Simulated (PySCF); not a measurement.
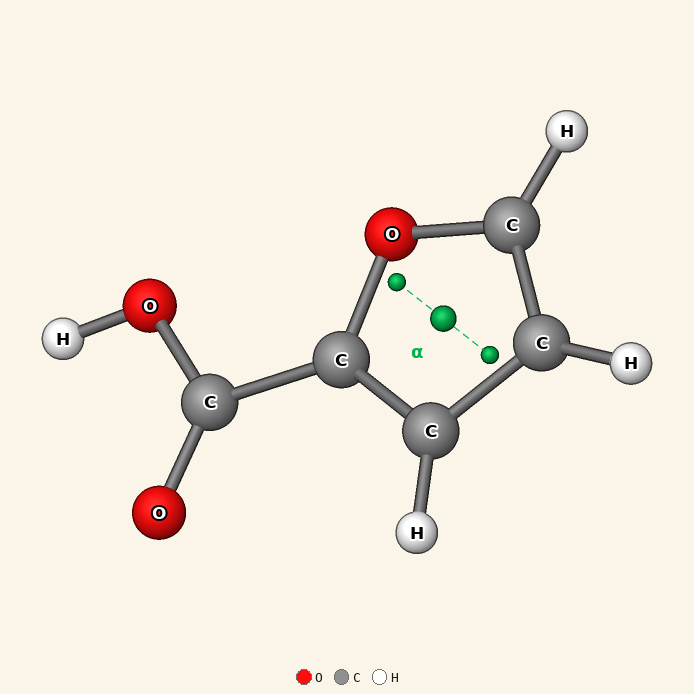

The small points mark where nucleus-independent chemical shifts (NICS) were computed: at the centre of each lettered ring and 1 Å above and below it. The geometry was computed by an optimisation with GFN2-xTB. No frequency run is at hand to confirm it as a minimum. Method: GIAO PBE0/pcSseg-1 NMR shielding, non-relativistic, gas phase (PySCF 2.14.0).

Give NICS(0), NICS(1) and the out-of-plane component NICS(1)zz for each ring (means of the two sides).

| ring | members | NICS(0) | NICS(1) | NICS(1)zz |
| --- | --- | --- | --- | --- |
| α | C4O | −11.8 | −10.6 | −26.6 |

Values in ppm.

What do the values say about the ring currents?

Ring α: diatropic, as in an aromatic ring. NICS is one index among several.

The PBE0/pcSseg-1 NMR shielding run behind this (12 atoms in its input) took 12 s of wall time on one thread (processor not recorded).
